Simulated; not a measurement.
**LaTe: a changed input and its effect**

System: LaTe (Fm-3m, 2 atoms in the cell).
Method of run A: DFT PBE, spin-orbit coupling, plane waves, PAW.

Text and figures count atoms from 1; the logs count them from 0 in places.

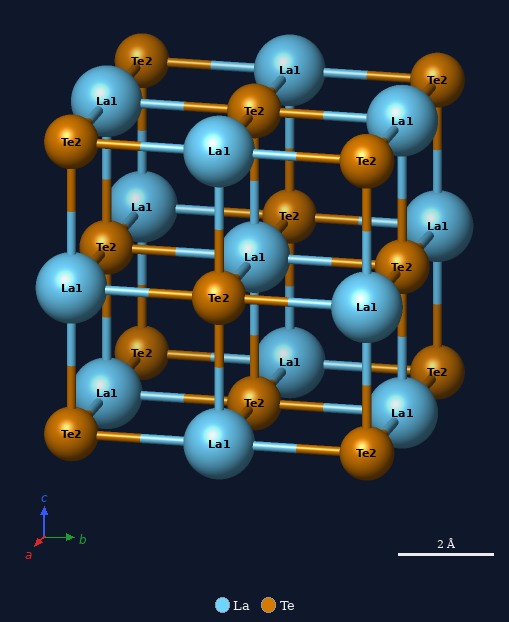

**Figure 1.** The input geometry (ball-and-stick view of the cell 4 times as large as that of the calculation, set on its symmetry axes, seen slightly off an axis; atoms are numbered from 1 in the order of the input). Near neighbours in the crystal (not all of them lie inside the picture): La has 6 Te at 3.21 Å; Te has 6 La at 3.21 Å.

### Input file, run A
```yaml
crystal:
  lattice:
    - [0.0, 3.2110005518, 3.2110005518]
    - [3.2110005518, 0.0, 3.2110005518]
    - [3.2110005518, 3.2110005518, 0.0]
  atoms:
    - { symbol: La, position: [0.5, 0.5, 0.5] }
    - { symbol: Te, position: [0.0, 0.0, 0.0] }
basis:
  ecutwfc: 420
  ecutrho_ratio: 4
kpoints:
  mp_grid: { grid: [6, 6, 6] }
hamiltonian:
  xc: pbe
scf:
  occupations: { method: gaussian, width: 0.05 }
output:
  forces: true
  stress: true
  eigenvalues: true
  populations: true
  hubbard: { sites: [{ species: La, l: f }] }
  topological_invariants: true
magnetization:
  noncollinear: true
  spin_orbit: true
```

Launched with:
```bash
dft run input.yaml --threads 4 --pin off --max-ram 9216MiB --backend cpu --events-out ev --progress --plain --runs-dir out
```

Hardware: 4 threads of AMD EPYC (Zen 3), 189 GiB of memory available, shared host.

### Output, shortened to warnings, some set-up lines, iterations and results (run A)
```
Basis set: ecut = 420 eV, 1291 PW (Γ), exchange–correlation on 64×64×64 points (8 copies of the dense FFT grid, shifted against one another)
Symmetry: 48 space group operations + 48 with time reversal
k-points: 16 of 216
Initial density: superposition of atomic densities (chi_scale 0.1, normalization cell, long waves kept (reshape's long-wave potential 0.00 eV rms))
[...]
SCF iter   1: F=—  HF=-13241.931076 eV  |F-HF|=—  |Δ(HF+E_count)|=         —  Δρ=3.98e-2  dr2=2.45e0  dr2_m=0.00e0 (ungated)  ethr=3.10e-3  |M|=0.00e0 ∫|m|=0.00e0 μB  …
SCF iter   2: F=—  HF=-13241.300388 eV  |F-HF|=—  |Δ(HF+E_count)|=   6.31e-1  Δρ=1.65e-2  dr2=1.32e-1  dr2_m=0.00e0 (ungated)  ethr=3.10e-3  |M|=0.00e0 ∫|m|=0.00e0 μB  …
SCF iter   3: F=—  HF=-13241.271630 eV  |F-HF|=—  |Δ(HF+E_count)|=   2.88e-2  Δρ=1.02e-2  dr2=4.62e-2  dr2_m=0.00e0 (ungated)  ethr=4.89e-4  |M|=0.00e0 ∫|m|=0.00e0 μB  …
SCF iter   4: F=—  HF=-13241.263322 eV  |F-HF|=—  |Δ(HF+E_count)|=   8.31e-3  Δρ=1.60e-3  dr2=1.64e-3  dr2_m=0.00e0 (ungated)  ethr=1.71e-4  |M|=0.00e0 ∫|m|=0.00e0 μB  …
SCF iter   5: F=—  HF=-13241.263340 eV  |F-HF|=—  |Δ(HF+E_count)|=   1.88e-5  Δρ=1.94e-4  dr2=2.76e-5  dr2_m=0.00e0 (ungated)  ethr=6.06e-6  |M|=0.00e0 ∫|m|=0.00e0 μB  …
SCF iter   6: F=—  HF=-13241.263341 eV  |F-HF|=—  |Δ(HF+E_count)|=   3.30e-7  Δρ=3.56e-5  dr2=3.89e-7  dr2_m=0.00e0 (ungated)  ethr=1.02e-7  |M|=0.00e0 ∫|m|=0.00e0 μB  …
SCF iter   7: F=-13241.263341 eV  HF=-13241.263341 eV  |F-HF|=1.49e-8  |Δ(HF+E_count)|=   3.61e-7  Δρ=4.81e-6  dr2=1.84e-8  dr2_m=0.00e0 (ungated)  ethr=3.70e-10  |M|=0.00e0 …
SCF 1 converged in 7 iterations: F = -13241.263341 eV  dr2 = 1.84e-8
SCF converged after 7 iterations
Magnetization: |M| = 0.0000 μB,  M = (+0.0000, +0.0000, +0.0000) μB
Absolute magnetization: 0.0000 μB (∫|m|)
  site 0: m = (+0.0000, +0.0000, +0.0000) μB, |m| = 0.0000 μB  (R = 1.32 Å)
  site 1: m = (+0.0000, +0.0000, +0.0000) μB, |m| = 0.0000 μB  (R = 1.32 Å)
Free energy (F): -13241.263341 eV
Harris-Foulkes:  -13241.263341 eV  (|F-HF|=1.49e-8)
Internal energy: -13241.262469 eV  (E = F + TS)
E sigma→0 (E₀):  -13241.262905 eV
Entropy (-TS):   -0.000872 eV (-0.436 meV/atom)
Fermi energy:    11.701235 eV
--- Per-component energies (eV) ---
  E_band       = -276.666906
  E_kinetic    = 373.946658
  E_local      = -1624.595262  (includes V_loc(G=0)·N_el)
  E_nonlocal   = -212.627713
  E_hartree    = 942.848104
  E_xc         = -264.368004
  E_vxc        = -252.750265  (∫ρ·V_xc dr)
  E_paw        = -10088.575759  (= ΣΔE_a)
  E_vpaw       = -446.335599  (= ΣTr[D̂ρ^β])
  E_aug_tail   = -0.000173  (compensation charges beyond the density's cutoff)
  E_ewald      = -2367.890320
  E_smearing   = -0.000872  (= −TS)
  E_closure    = -0.000000  (closes the sum)
  Σ components = -13241.263341   (vs F -13241.263341, Δ=0.00e0)
--- Forces (eV/Å), atoms counted from 1 ---
  atom   1  La     0.00000000    -0.00000000     0.00000000
  atom   2  Te     0.00000000    -0.00000000     0.00000000
  max |Σ_I F_I| component: 2.97e-29 eV/Å
--- Stress (GPa, compression-positive) ---
        1.721108      -0.000000       0.000000
       -0.000000       1.721108      -0.000000
        0.000000       0.000000       1.721108
  P = ⅓ Tr σ = 1.7211 GPa (17.211 kbar)
--- Löwdin populations: 2 sites ---
  site symbol       q [e]
     0     La     10.9478
     1     Te     15.9899
  spilling = 0.002308 (of n_electrons = 27.000000)
--- Occupation matrices: 1 shell (Löwdin-built; ε = 2.00e-2, provisional) ---
  La0 f_4F: site group Oh (m-3m)
  La0 f_4F spinor Tr n = 0.2368  λ = 0.010 0.010 0.011 0.011 0.011 0.011 0.013 0.013 0.021 0.021 0.026 0.026 0.026 0.026  [14× z3 0.14 (T1u 0.43) G3/2u(0.57)]
  Tr n, λ and their labels are of the run-group-symmetrised matrices; stabiliser: 96 of 96 elements of G0×{1,Θ} (closed), max defect 1.3e-16 at τ = 4.2e-3
--- Topological invariants of the lowest 27 bands, as many as the electrons (of this functional, at the state reached) ---
  no Z2 indices: the filled and the empty bands touch
  bands 27 and 28 are not found separated in these cells of the mesh, within one of each symmetry-equivalent set of those that the search began with, neighbours on one line: 28
    smallest gap kept 0 eV, known to 6.1e-4 eV, at k = (0.3333, 0.3333, 0.5000) in reciprocal vectors, cells: 28
[...]
```

For run B the input was changed thus:
```diff
-    - [0.0, 3.2110005518, 3.2110005518]
-    - [3.2110005518, 0.0, 3.2110005518]
-    - [3.2110005518, 3.2110005518, 0.0]
+    - [0.0, 3.1676033326, 3.1676033326]
+    - [3.1676033326, 0.0, 3.1676033326]
+    - [3.1676033326, 3.1676033326, 0.0]
```

Predict how the results change.

With the same functional and potentials, run B lies 25.4 meV per atom higher. The pressure goes from 1.72 to 4.52 GPa. The volume per atom goes from 33.11 to 31.78 Å³. The cell is scaled evenly with the atoms at fixed fractional positions, so −ΔP/Δ ln V estimates the bulk modulus midway between the two volumes: about 69 GPa. The number of SCF iterations is the same. The plane waves at Γ go from 1291 to 1243.

### Output, shortened to warnings, some set-up lines, iterations and results (run B)
```
Basis set: ecut = 420 eV, 1243 PW (Γ), exchange–correlation on 60×60×60 points (8 copies of the dense FFT grid, shifted against one another)
Symmetry: 48 space group operations + 48 with time reversal
k-points: 16 of 216
Initial density: superposition of atomic densities (chi_scale 0.1, normalization cell, long waves kept (reshape's long-wave potential 0.00 eV rms))
[...]
SCF iter   1: F=—  HF=-13241.871316 eV  |F-HF|=—  |Δ(HF+E_count)|=         —  Δρ=3.93e-2  dr2=2.28e0  dr2_m=0.00e0 (ungated)  ethr=3.10e-3  |M|=0.00e0 ∫|m|=0.00e0 μB  …
SCF iter   2: F=—  HF=-13241.244102 eV  |F-HF|=—  |Δ(HF+E_count)|=   6.27e-1  Δρ=1.61e-2  dr2=1.18e-1  dr2_m=0.00e0 (ungated)  ethr=3.10e-3  |M|=0.00e0 ∫|m|=0.00e0 μB  …
SCF iter   3: F=—  HF=-13241.219344 eV  |F-HF|=—  |Δ(HF+E_count)|=   2.48e-2  Δρ=9.88e-3  dr2=4.13e-2  dr2_m=0.00e0 (ungated)  ethr=4.37e-4  |M|=0.00e0 ∫|m|=0.00e0 μB  …
SCF iter   4: F=—  HF=-13241.212404 eV  |F-HF|=—  |Δ(HF+E_count)|=   6.94e-3  Δρ=1.58e-3  dr2=1.16e-3  dr2_m=0.00e0 (ungated)  ethr=1.53e-4  |M|=0.00e0 ∫|m|=0.00e0 μB  …
SCF iter   5: F=—  HF=-13241.212551 eV  |F-HF|=—  |Δ(HF+E_count)|=   1.47e-4  Δρ=1.42e-4  dr2=8.02e-6  dr2_m=0.00e0 (ungated)  ethr=4.29e-6  |M|=0.00e0 ∫|m|=0.00e0 μB  …
SCF iter   6: F=—  HF=-13241.212557 eV  |F-HF|=—  |Δ(HF+E_count)|=   5.30e-6  Δρ=3.24e-5  dr2=4.15e-7  dr2_m=0.00e0 (ungated)  ethr=2.97e-8  |M|=0.00e0 ∫|m|=0.00e0 μB  …
SCF iter   7: F=-13241.212557 eV  HF=-13241.212557 eV  |F-HF|=7.17e-10  |Δ(HF+E_count)|=   1.43e-7  Δρ=3.02e-6  dr2=3.19e-9  dr2_m=0.00e0 (ungated)  ethr=3.70e-10  |M|=0.00e0 …
SCF 1 converged in 7 iterations: F = -13241.212557 eV  dr2 = 3.19e-9
SCF converged after 7 iterations
Magnetization: |M| = 0.0000 μB,  M = (+0.0000, +0.0000, +0.0000) μB
Absolute magnetization: 0.0000 μB (∫|m|)
  site 0: m = (+0.0000, +0.0000, +0.0000) μB, |m| = 0.0000 μB  (R = 1.31 Å)
  site 1: m = (+0.0000, +0.0000, +0.0000) μB, |m| = 0.0000 μB  (R = 1.31 Å)
Free energy (F): -13241.212557 eV
Harris-Foulkes:  -13241.212557 eV  (|F-HF|=7.17e-10)
Internal energy: -13241.211679 eV  (E = F + TS)
E sigma→0 (E₀):  -13241.212118 eV
Entropy (-TS):   -0.000878 eV (-0.439 meV/atom)
Fermi energy:    12.237223 eV
--- Per-component energies (eV) ---
  E_band       = -261.538266
  E_kinetic    = 375.623468
  E_local      = -1575.891858  (includes V_loc(G=0)·N_el)
  E_nonlocal   = -212.630027
  E_hartree    = 925.672289
  E_xc         = -265.121548
  E_vxc        = -253.762000  (∫ρ·V_xc dr)
  E_paw        = -10088.532574  (= ΣΔE_a)
  E_vpaw       = -446.223864  (= ΣTr[D̂ρ^β])
  E_aug_tail   = -0.000223  (compensation charges beyond the density's cutoff)
  E_ewald      = -2400.331205
  E_smearing   = -0.000878  (= −TS)
  E_closure    = -0.000000  (closes the sum)
  Σ components = -13241.212557   (vs F -13241.212557, Δ=0.00e0)
--- Forces (eV/Å), atoms counted from 1 ---
  atom   1  La     0.00000000    -0.00000000     0.00000000
  atom   2  Te     0.00000000     0.00000000    -0.00000000
  max |Σ_I F_I| component: 5.26e-29 eV/Å
--- Stress (GPa, compression-positive) ---
        4.522332       0.000000       0.000000
        0.000000       4.522332       0.000000
        0.000000       0.000000       4.522332
  P = ⅓ Tr σ = 4.5223 GPa (45.223 kbar)
--- Löwdin populations: 2 sites ---
  site symbol       q [e]
     0     La     11.0068
     1     Te     15.9310
  spilling = 0.002304 (of n_electrons = 27.000000)
--- Occupation matrices: 1 shell (Löwdin-built; ε = 2.00e-2, provisional) ---
  La0 f_4F: site group Oh (m-3m)
  La0 f_4F spinor Tr n = 0.2423  λ = 0.010 0.010 0.011 0.011 0.011 0.011 0.013 0.013 0.022 0.022 0.027 0.027 0.027 0.027  [14× z3 0.14 (T1u 0.43) G3/2u(0.57)]
  Tr n, λ and their labels are of the run-group-symmetrised matrices; stabiliser: 96 of 96 elements of G0×{1,Θ} (closed), max defect 1.5e-16 at τ = 4.2e-3
--- Topological invariants of the lowest 27 bands, as many as the electrons (of this functional, at the state reached) ---
  no Z2 indices: the filled and the empty bands touch
  bands 27 and 28 are not found separated in these cells of the mesh, within one of each symmetry-equivalent set of those that the search began with, neighbours on one line: 28
    smallest gap kept 0 eV, known to 3.3e-4 eV, at k = (0.3333, 0.3333, 0.5000) in reciprocal vectors, cells: 28
[...]
```

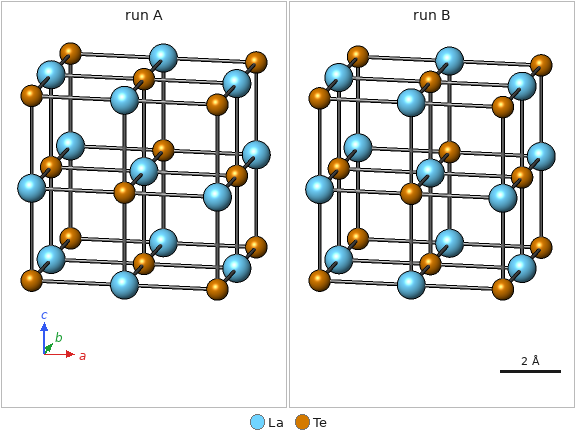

**Figure 2.** The two input geometries at one scale (ball-and-stick view of the cell 4 times as large as that of the calculation, set on its symmetry axes, seen slightly off an axis). No atom moves by more than 0.005 Å relative to the cell. The volume changes by −4.0 %, with a = b = c 6.422 → 6.335 Å (−1.4 %). Among the contacts that change: La–Te 3.211 → 3.168 Å.

### The two runs side by side

```tsv
quantity	run A	run B
outcome	converged	converged
free energy per atom (eV)	−6620.6317	−6620.6063
energy per atom, smearing taken to zero (eV)	−6620.6315	−6620.6061
gap on the mesh (eV)	0.00	0.00
net moment of the cell (μB)	0.00	0.00
absolute moment of the cell (μB)	0.00	0.00
pressure (GPa)	1.72	4.52
volume per atom (Å³)	33.11	31.78
largest force (eV/Å)	0.000	0.000
SCF iterations	7	7
irreducible k-points	16	16
plane waves at Γ	1291	1243
wall time (shared host)	7.2 s	7.1 s
```
